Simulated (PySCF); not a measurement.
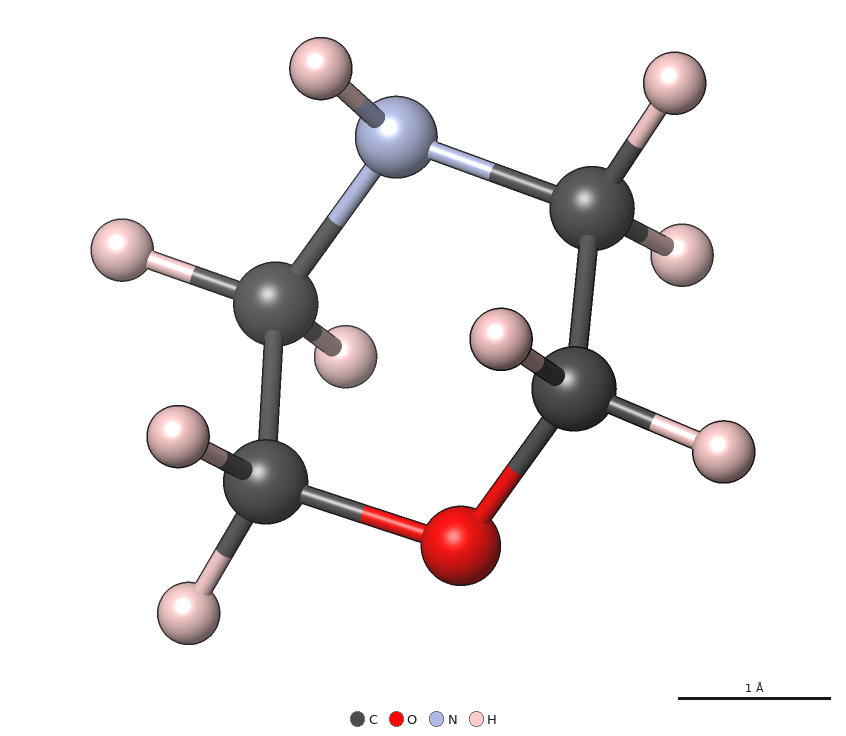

A ball-and-stick model of a molecule. Every bond is drawn as one stick, whatever its order.

The computed structure is the end point of a PBE0-D3(BJ)/def2-SVP optimisation. No frequency run is at hand to confirm it as a minimum.

Identify the structure.

The molecule is C₄H₉NO. Its SMILES string is `C1COCCN1`. Independent rings (smallest set): 1 of 6 members. Among its groups: ether, secondary amine. The point group is Cs. Coordination: 4 C tetrahedral; 1 O bent; 1 N trigonal pyramidal.

The parts below concern this one geometry. Atoms keep their numbers from picture to picture.

## Geometry

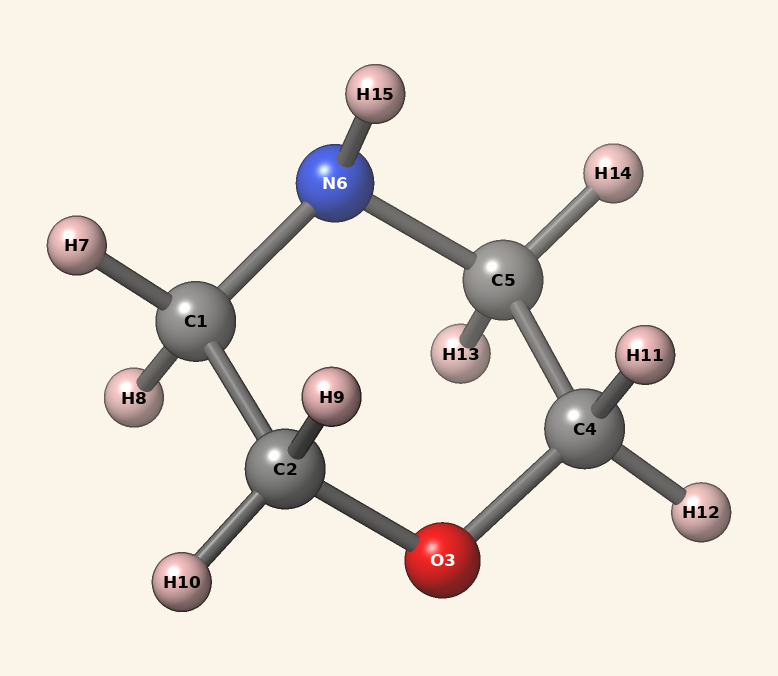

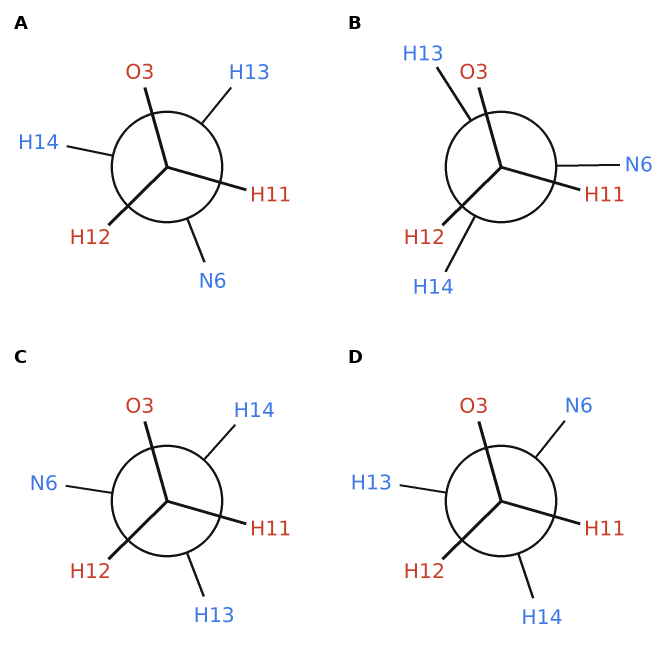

Distant atoms are faded towards the background colour. Bonds that would overlap in a projection are set slightly apart. No frequency run is at hand to confirm it as a minimum.

Which Newman projection shows the view along C4–C5, with C4 in front?

Answer. D. The torsion angle O3–C4–C5–N6 is 54°, synclinal (gauche).

## Electronic properties

No frequency run is at hand to confirm it as a minimum. Level of theory: BHandHLYP/pcJ-1, gas phase (PySCF 2.14.0).

What does the calculation give?

- dipole moment: 1.33 D
- HOMO energy (Kohn–Sham orbital): −7.51 eV
- LUMO energy (Kohn–Sham orbital): 2.12 eV
- HOMO–LUMO gap: 9.63 eV

## Quadrupole coupling

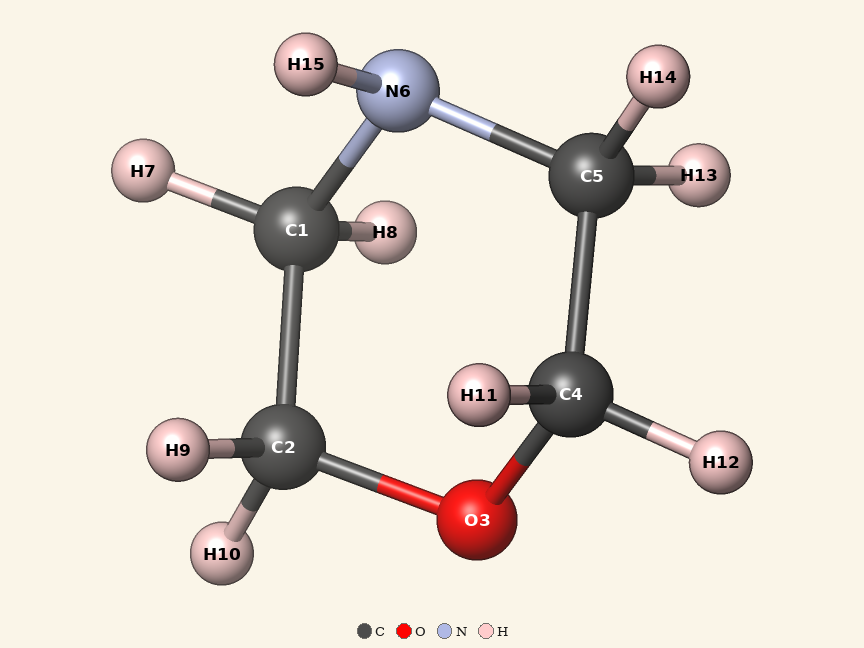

No frequency run is at hand to confirm it as a minimum. Electric field gradients from the ground-state density, B3LYP/def2-TZVP (PySCF 2.14.0), non-relativistic apart from any core potentials.

Give the largest field-gradient component, the quadrupole coupling constant and the asymmetry for 17O at O3 (Q = −25.6 mb), 14N at N6 (Q = 20.44 mb), 2H at H7 (Q = 2.86 mb), 2H at H8 (Q = 2.86 mb).

```json
{"atom": "O3", "V_zz (a.u.)": "−1.866", "e²qQ/h (MHz)": "11.22", "η": "0.98"}
{"atom": "N6", "V_zz (a.u.)": "−1.149", "e²qQ/h (MHz)": "−5.52", "η": "0.05"}
{"atom": "H7", "V_zz (a.u.)": "0.272", "e²qQ/h (MHz)": "0.183", "η": "0.04"}
{"atom": "H8", "V_zz (a.u.)": "0.267", "e²qQ/h (MHz)": "0.179", "η": "0.05"}
```

## Spin–spin coupling

No frequency run is at hand to confirm it as a minimum. Method: B3LYP/def2-TZVP indirect spin-spin coupling, non-relativistic, gas phase (PySCF 2.14.0). Isotopes: 13C, 1H, 15N, 17O.

Give the spin–spin coupling constants of these pairs, with the number of bonds between them: C1/N6, C5/N6, N6/H15, C2/N6, C4/N6, N6/H13, N6/H8, N6/H14, N6/H7, O3/N6, N6/H9, N6/H12, N6/H10.

```csv
pair,bonds apart,J (Hz)
"C1, N6",1,−2.6
"C5, N6",1,−2.6
"N6, H15",1,−63.2
"C2, N6",2,−0.9
"C4, N6",2,−0.9
"N6, H13",2,−4.0
"N6, H8",2,−4.0
"N6, H14",2,−2.4
"N6, H7",2,−2.4
"O3, N6",3,−0.6
"N6, H9",3,−1.0
"N6, H12",3,−1.0
"N6, H10",3,−1.0
```

Wall-clock times with 15 atoms in the input: PBE0-D3(BJ)/def2-SVP geometry optimisation, 23 s; B3LYP/def2-TZVP indirect spin-spin coupling, 40 s; BHandHLYP/pcJ-1 indirect spin-spin coupling, 48 s. They ran on one thread (processor not recorded). The times give a sense of scale, and aren't a controlled comparison.
